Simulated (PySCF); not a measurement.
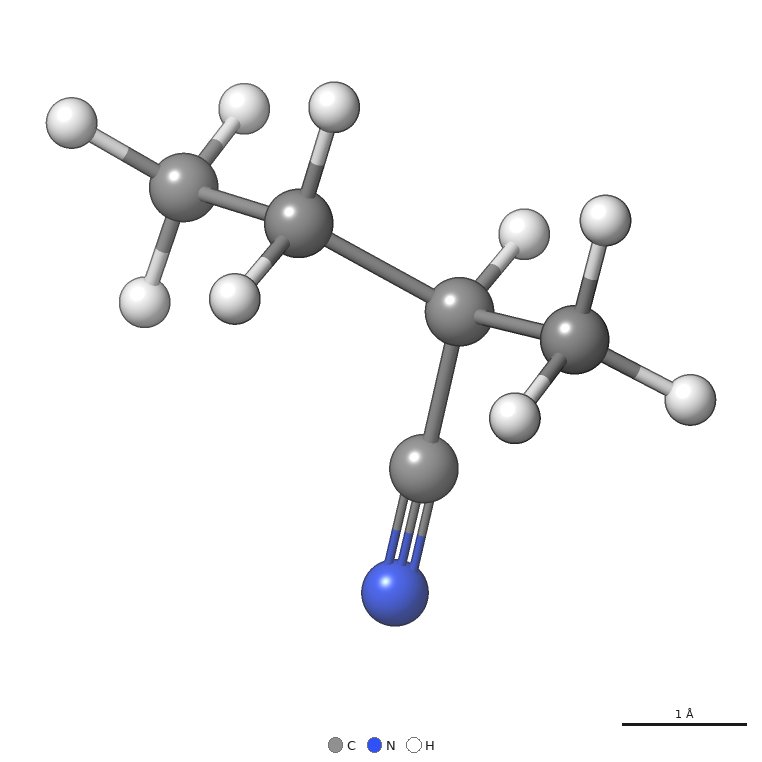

A ball-and-stick model of a molecule. Multiple sticks mark multiple bonds (one Kekulé form).

The geometry was computed by an optimisation with PBE0-D3(BJ)/def2-SVP. No frequency run is at hand to confirm it as a minimum.

> What is the molecular formula?

C₅H₉N, 15 atoms: 5 carbon, 9 hydrogen and 1 nitrogen.

> Count the bonded pairs by element.

9 C–H, 4 C–C, 1 C–N.

The parts below concern this one geometry. Atoms keep their numbers from picture to picture.

Shape

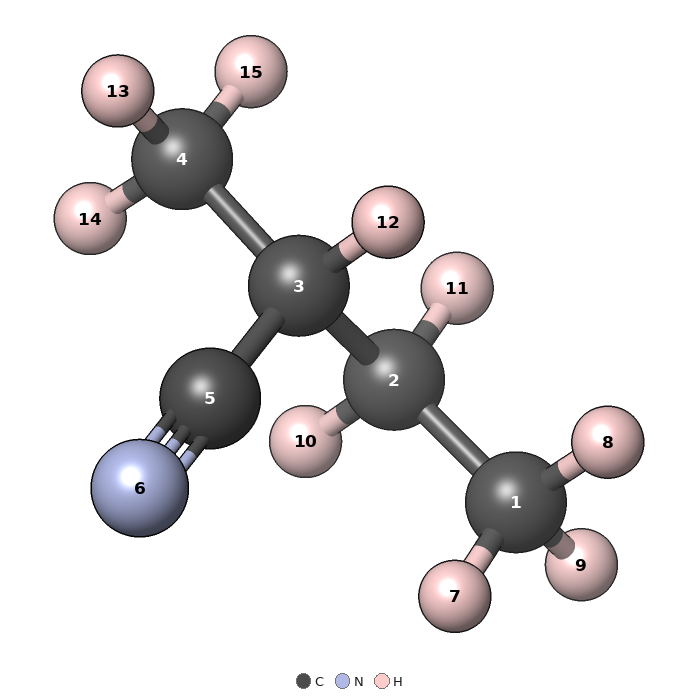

Atoms carry their numbers in the input. No frequency run is at hand to confirm it as a minimum.

> Describe the coordination of atom 4.

C4 has 4 neighbours (C3 at 1.53, H13 at 1.10, H14 at 1.10, H15 at 1.10 Å); the arrangement is tetrahedral.

> How are the neighbours of atom 3 arranged?

C3 has 4 neighbours (C2 at 1.54, C4 at 1.53, C5 at 1.47, H12 at 1.11 Å); the arrangement is tetrahedral.

> What is the geometry at C2?

C2 has 4 neighbours (C1 at 1.52, C3 at 1.54, H10 at 1.10, H11 at 1.10 Å); the arrangement is tetrahedral.

> How are the neighbours of atom 5 arranged?

C5 has 2 neighbours (C3 at 1.47, N6 at 1.16 Å); the arrangement is linear.

> What is the dihedral angle C1–C2–C3–C5?

58° in size, that is gauche.

Polarisability

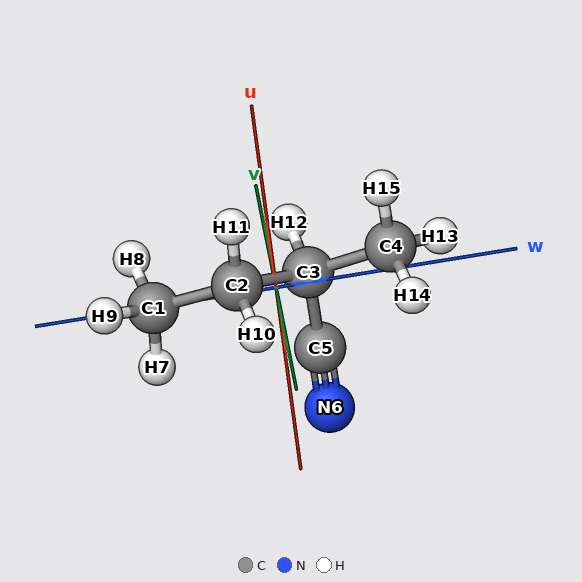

The lines u, v and w are the principal axes of the static dipole polarisability. No frequency run is at hand to confirm it as a minimum. Level of theory: B3LYP/def2-SVPD in tetrahydrofuran (IEF-PCM) (PySCF 2.14.0).

> Along which axis is the molecule most polarisable, and along which least?

Most along u (nearly parallel to the C3–C5 bond), least along v.

> Give the three principal values.

u 94.1, v 71.6, w 81.6 bohr³; mean 82.5, anisotropy 19.5 bohr³.

Levels of theory compared

No frequency run is at hand to confirm it as a minimum. Program: PySCF 2.14.0.

Compare HOMO–LUMO gap (eV) at these levels: B3LYP/def2-SVPD; B3LYP/def2-SVPD in tetrahydrofuran (IEF-PCM); BHandHLYP/aug-pcX-1 (pcseg-1 on H); PBE0/pcSseg-1 in tetrahydrofuran (IEF-PCM).

```csv
level,HOMO–LUMO gap (eV)
B3LYP/def2-SVPD,8.92
B3LYP/def2-SVPD in tetrahydrofuran (IEF-PCM),9.14
BHandHLYP/aug-pcX-1 (pcseg-1 on H),10.71
PBE0/pcSseg-1 in tetrahydrofuran (IEF-PCM),9.87
```

Quadrupole coupling

No frequency run is at hand to confirm it as a minimum. Electric field gradients from the ground-state density, PBE0/pcSseg-1 in tetrahydrofuran (IEF-PCM) (PySCF 2.14.0), non-relativistic apart from any core potentials.

Give the largest field-gradient component, the quadrupole coupling constant and the asymmetry for 14N at N6 (Q = 20.44 mb), 2H at H7 (Q = 2.86 mb), 2H at H8 (Q = 2.86 mb).

```tsv
atom	V_zz (a.u.)	e²qQ/h (MHz)	η
N6	−0.865	−4.15	0.02
H7	0.287	0.193	0.03
H8	0.288	0.194	0.03
```

Run times: 5 timed runs behind this (inputs of 15 atoms) took 23 to 64 s of wall time each (median 32 s), on one thread of Intel Xeon Platinum 8259CL. Of these: PBE0/pcSseg-1 NMR shielding, 23 s; TDDFT B3LYP/def2-SVPD (2 runs), 31 to 40 s each; PBE0-D3(BJ)/def2-SVP geometry optimisation, 64 s. Each time covers all that its run computed. The hosts were shared, so the times are rough.
